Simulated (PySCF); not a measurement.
## Run report: C2H7F3InN, geometry relaxation (part 2 of 2)

C2H7F3InN (In(NHMe2)F3); PBE0-D3(BJ)/def2-SVP geometry optimisation, gas phase (PySCF 2.14.0). It belongs to a series of runs on one base structure; here: donor: NH3 to NHMe2.

Geometry of the input (Å):
```
In 0.2080  0.2064  -1.9119
N  0.1545  0.3054  0.3154
C  0.8990  -0.7976  0.8173
C  -1.0930  0.3456  0.8239
H  0.6207  1.1747  0.5361
H  1.9522  -0.7327  0.4127
H  0.5240  -1.7331  0.5318
H  1.0647  -0.7429  1.9212
H  -1.2132  0.4220  1.9853
H  -1.7314  1.1831  0.4368
H  -1.7255  -0.5832  0.5450
F  2.1193  0.2780  -2.1353
F  -0.8993  2.0236  -2.1271
F  -0.8992  -1.3933  -2.1080
```

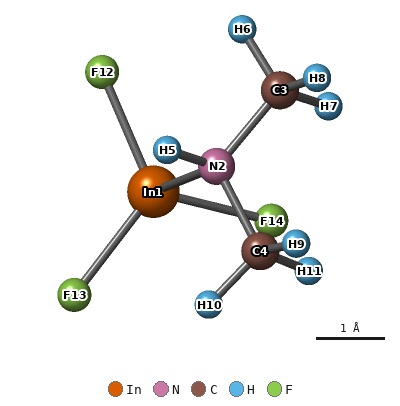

Fig. 1: The geometry at step 16 of the log (ball-and-stick view, seen at a tilt; atoms are numbered from 1 in the order of the input).

### Trajectory as extended XYZ, continued
```
14
Properties=species:S:1:pos:R:3:forces:R:3 step=12 energy=-16984.41767
In    0.2322    0.4018   -1.8651    0.0052  -0.0096   0.0084
N     0.1727    0.3361    0.4028    0.0153  -0.0024  -0.0024
C     0.9314   -0.8457    0.8291   -0.0045   0.0017   0.0078
C    -1.2348    0.3163    0.8182    0.0127  -0.0021  -0.0077
H     0.6222    1.1785    0.7642   -0.0011   0.0001   0.0054
H     1.9693   -0.7520    0.4804   -0.0014   0.0009   0.0055
H     0.4861   -1.7311    0.3537   -0.0009  -0.0035  -0.0049
H     0.9136   -0.9695    1.9244   -0.0001   0.0000  -0.0001
H    -1.3356    0.2370    1.9132   -0.0027  -0.0012  -0.0023
H    -1.7272    1.2319    0.4628   -0.0010  -0.0019   0.0009
H    -1.7224   -0.5467    0.3427   -0.0021   0.0022   0.0005
F     2.1647    0.4079   -2.1831    0.0023  -0.0009   0.0058
F    -0.8131    2.0274   -2.1793   -0.0152   0.0099  -0.0087
F    -0.6785   -1.3357   -2.0210   -0.0066   0.0068  -0.0082
14
Properties=species:S:1:pos:R:3:forces:R:3 step=13 energy=-16984.41806
In    0.2377    0.4142   -1.8614   -0.0004  -0.0125   0.0001
N     0.1742    0.3345    0.4052   -0.0115   0.0071   0.0202
C     0.9294   -0.8508    0.8278    0.0068   0.0016   0.0018
C    -1.2357    0.3117    0.8153    0.0280  -0.0024  -0.0176
H     0.6222    1.1735    0.7763   -0.0018   0.0004   0.0006
H     1.9706   -0.7536    0.4903   -0.0030   0.0002   0.0019
H     0.4890   -1.7320    0.3403   -0.0037  -0.0049  -0.0023
H     0.9017   -0.9835    1.9219   -0.0025  -0.0031  -0.0001
H    -1.3402    0.2222    1.9090   -0.0034  -0.0010  -0.0005
H    -1.7267    1.2307    0.4665    0.0000  -0.0004   0.0007
H    -1.7215   -0.5466    0.3295   -0.0017   0.0004   0.0013
F     2.1708    0.4239   -2.1751    0.0010  -0.0017   0.0043
F    -0.8150    2.0341   -2.1809   -0.0064   0.0103  -0.0005
F    -0.6759   -1.3220   -2.0216   -0.0015   0.0060  -0.0098
14
Properties=species:S:1:pos:R:3:forces:R:3 step=14 energy=-16984.41842
In    0.2454    0.4314   -1.8560   -0.0068  -0.0114  -0.0059
N     0.1759    0.3320    0.4098   -0.0255   0.0105   0.0300
C     0.9262   -0.8585    0.8266    0.0134   0.0026  -0.0043
C    -1.2369    0.3054    0.8105    0.0256  -0.0021  -0.0168
H     0.6219    1.1663    0.7936   -0.0021   0.0008  -0.0048
H     1.9714   -0.7572    0.5030   -0.0030  -0.0010  -0.0023
H     0.4914   -1.7336    0.3233   -0.0044  -0.0042   0.0013
H     0.8859   -1.0037    1.9187   -0.0042  -0.0055  -0.0005
H    -1.3485    0.2028    1.9024   -0.0025  -0.0005   0.0007
H    -1.7255    1.2286    0.4698    0.0013   0.0009   0.0004
H    -1.7199   -0.5465    0.3110   -0.0008  -0.0011   0.0010
F     2.1793    0.4417   -2.1633    0.0007  -0.0012   0.0031
F    -0.8121    2.0485   -2.1774    0.0054   0.0051   0.0079
F    -0.6738   -1.3012   -2.0289    0.0029   0.0070  -0.0097
14
Properties=species:S:1:pos:R:3:forces:R:3 step=15 energy=-16984.41888
In    0.2567    0.4553   -1.8486   -0.0138  -0.0046  -0.0110
N     0.1774    0.3270    0.4165   -0.0281   0.0082   0.0266
C     0.9214   -0.8702    0.8256    0.0150   0.0044  -0.0105
C    -1.2388    0.2968    0.8036    0.0082  -0.0025  -0.0061
H     0.6212    1.1551    0.8163   -0.0023   0.0024  -0.0100
H     1.9712   -0.7644    0.5197   -0.0018  -0.0030  -0.0076
H     0.4935   -1.7376    0.3030   -0.0033  -0.0020   0.0057
H     0.8649   -1.0315    1.9147   -0.0046  -0.0072  -0.0010
H    -1.3611    0.1783    1.8927   -0.0002  -0.0001   0.0026
H    -1.7235    1.2254    0.4722    0.0024   0.0030  -0.0006
H    -1.7186   -0.5468    0.2872    0.0004  -0.0023  -0.0009
F     2.1928    0.4614   -2.1420    0.0014  -0.0001   0.0019
F    -0.8002    2.0742   -2.1660    0.0202  -0.0032   0.0161
F    -0.6764   -1.2668   -2.0517    0.0064   0.0070  -0.0052
14
Properties=species:S:1:pos:R:3:forces:R:3 step=16 energy=-16984.41926
In    0.2720    0.4853   -1.8385   -0.0165   0.0078  -0.0138
N     0.1777    0.3195    0.4252   -0.0173  -0.0010   0.0090
C     0.9145   -0.8859    0.8228    0.0114   0.0065  -0.0128
C    -1.2422    0.2859    0.7956   -0.0195  -0.0037   0.0107
H     0.6191    1.1398    0.8430   -0.0028   0.0041  -0.0119
H     1.9689   -0.7754    0.5351    0.0006  -0.0052  -0.0121
H     0.4936   -1.7437    0.2788   -0.0017   0.0012   0.0080
H     0.8411   -1.0674    1.9078   -0.0027  -0.0061  -0.0014
H    -1.3779    0.1489    1.8810    0.0032   0.0005   0.0025
H    -1.7218    1.2209    0.4750    0.0035   0.0040  -0.0010
H    -1.7184   -0.5475    0.2596    0.0020  -0.0013  -0.0034
F     2.2111    0.4804   -2.1120    0.0028   0.0006   0.0009
F    -0.7743    2.1140   -2.1433    0.0298  -0.0110   0.0179
F    -0.6830   -1.2185   -2.0868    0.0073   0.0036   0.0073
14
Properties=species:S:1:pos:R:3:forces:R:3 step=17 energy=-16984.41982
In    0.2808    0.5018   -1.8312   -0.0081   0.0164  -0.0093
N     0.1756    0.3167    0.4307    0.0013  -0.0104  -0.0069
C     0.9102   -0.8940    0.8165    0.0056   0.0051  -0.0072
C    -1.2457    0.2795    0.7929   -0.0303  -0.0033   0.0181
H     0.6160    1.1324    0.8584   -0.0033   0.0038  -0.0063
H     1.9656   -0.7812    0.5336    0.0011  -0.0045  -0.0093
H     0.4904   -1.7448    0.2606   -0.0013   0.0033   0.0062
H     0.8323   -1.0894    1.8988    0.0004  -0.0017  -0.0005
H    -1.3877    0.1306    1.8760    0.0041   0.0009   0.0023
H    -1.7232    1.2183    0.4803    0.0024   0.0040   0.0004
H    -1.7192   -0.5477    0.2449    0.0023   0.0002  -0.0036
F     2.2205    0.4890   -2.0997    0.0032   0.0006   0.0016
F    -0.7530    2.1401   -2.1258    0.0214  -0.0103   0.0090
F    -0.6820   -1.1952   -2.0926    0.0013  -0.0040   0.0055
14
Properties=species:S:1:pos:R:3:forces:R:3 step=18 energy=-16984.42017
In    0.2802    0.4954   -1.8337   -0.0005   0.0080   0.0040
N     0.1711    0.3163    0.4287    0.0210  -0.0106  -0.0246
C     0.9100   -0.8923    0.8129   -0.0093  -0.0005   0.0023
C    -1.2481    0.2815    0.7981   -0.0176  -0.0030   0.0152
H     0.6140    1.1347    0.8484   -0.0014   0.0015   0.0044
H     1.9613   -0.7825    0.5140    0.0013  -0.0022  -0.0018
H     0.4818   -1.7461    0.2683    0.0010   0.0018   0.0009
H     0.8456   -1.0824    1.8970    0.0053   0.0042   0.0015
H    -1.3844    0.1388    1.8829    0.0017  -0.0005  -0.0005
H    -1.7255    1.2195    0.4829   -0.0006   0.0003   0.0026
H    -1.7247   -0.5483    0.2569   -0.0001   0.0028  -0.0016
F     2.2209    0.4714   -2.0973    0.0024  -0.0007   0.0031
F    -0.7326    2.1473   -2.1187   -0.0015   0.0001  -0.0065
F    -0.6890   -1.1972   -2.0971   -0.0017  -0.0011   0.0009
14
Properties=species:S:1:pos:R:3:forces:R:3 step=19 energy=-16984.42007
In    0.2762    0.4877   -1.8377   -0.0003   0.0049   0.0043
N     0.1705    0.3167    0.4251    0.0108  -0.0050  -0.0153
C     0.9116   -0.8891    0.8136   -0.0053  -0.0014   0.0036
C    -1.2472    0.2843    0.8019   -0.0037  -0.0020   0.0066
H     0.6149    1.1377    0.8383   -0.0009   0.0000   0.0042
H     1.9609   -0.7818    0.5064   -0.0001  -0.0012  -0.0012
H     0.4799   -1.7472    0.2788   -0.0002   0.0006  -0.0002
H     0.8549   -1.0706    1.8997    0.0044   0.0033   0.0002
H    -1.3778    0.1476    1.8881    0.0006  -0.0014  -0.0006
H    -1.7257    1.2209    0.4840   -0.0005   0.0000   0.0025
H    -1.7270   -0.5482    0.2676   -0.0006   0.0020  -0.0008
F     2.2175    0.4621   -2.0981    0.0012  -0.0009   0.0026
F    -0.7344    2.1404   -2.1249   -0.0037   0.0024  -0.0063
F    -0.6938   -1.2044   -2.0994   -0.0017  -0.0013   0.0003
14
Properties=species:S:1:pos:R:3:forces:R:3 step=20 energy=-16984.42017
In    0.2791    0.4940   -1.8351   -0.0010   0.0046   0.0035
N     0.1707    0.3161    0.4271    0.0086  -0.0056  -0.0150
C     0.9103   -0.8917    0.8121   -0.0040  -0.0008   0.0032
C    -1.2480    0.2819    0.8004   -0.0042  -0.0017   0.0070
H     0.6142    1.1352    0.8451   -0.0010   0.0002   0.0035
H     1.9609   -0.7828    0.5099   -0.0001  -0.0014  -0.0018
H     0.4807   -1.7468    0.2709   -0.0005   0.0005   0.0002
H     0.8493   -1.0788    1.8970    0.0045   0.0032   0.0003
H    -1.3812    0.1401    1.8856    0.0008  -0.0012  -0.0005
H    -1.7260    1.2199    0.4858   -0.0003   0.0001   0.0025
H    -1.7262   -0.5481    0.2609   -0.0005   0.0019  -0.0009
F     2.2203    0.4694   -2.0957    0.0013  -0.0010   0.0026
F    -0.7328    2.1459   -2.1223   -0.0024   0.0020  -0.0053
F    -0.6907   -1.1982   -2.0985   -0.0011  -0.0009   0.0005
```

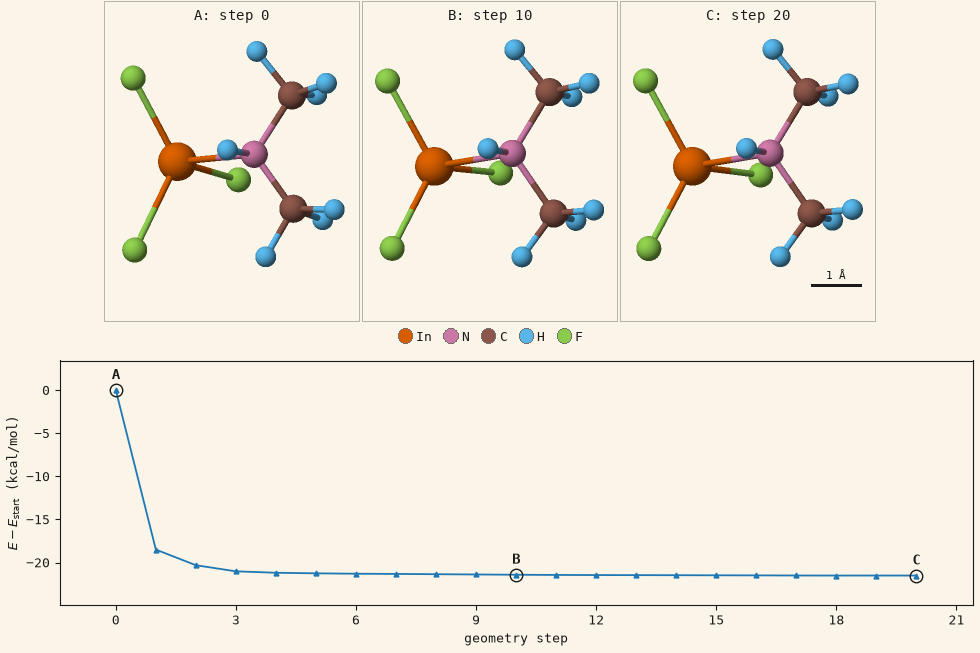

Fig. 2: Frames of the relaxation (ball-and-stick view, seen at a tilt) above the curves, on which the letters mark them (steps are counted from 0).

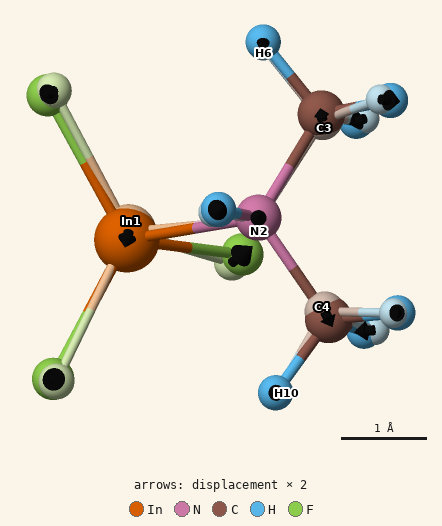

Fig. 3: Start (faint) and end (solid) with the displacements as black arrows, magnified 2 times (ball-and-stick view, seen at a tilt). The two geometries are laid on each other by the best rigid fit. Over 20 geometry steps the energy falls by 21.5 kcal/mol. Largest force component: 7.2 eV/Å at the start, 0.015 eV/Å at the end. The atom that moves furthest after the best rigid fit is F14 (0.21 Å). By element the largest moves are F 0.21 Å, H 0.15 Å, In 0.12 Å, C 0.10 Å, N 0.09 Å. Distances before and after: In1–F13 2.139 → 1.958 Å, N2–C4 1.348 → 1.467 Å, C4–H9 1.170 → 1.103 Å, C4–H11 1.158 → 1.099 Å. Among the angles that change: F12–In1–F14 125.5° → 117.4°, N2–In1–F13 92.9° → 100.8°, H6–C3–H8 102.3° → 109.9°. (Atoms are counted from 1 in the order of the input.)

### Results in brief

- outcome: converged
- total energy: −624.165934 hartree
- dipole moment: 6.07 D
- point group: C1
- hardware: 1 CPU thread, shared host
- wall time: 3.5 min
- peak memory: 0.57 GiB

Hardware: one thread of Arm Neoverse V2. The machine was shared with other jobs.
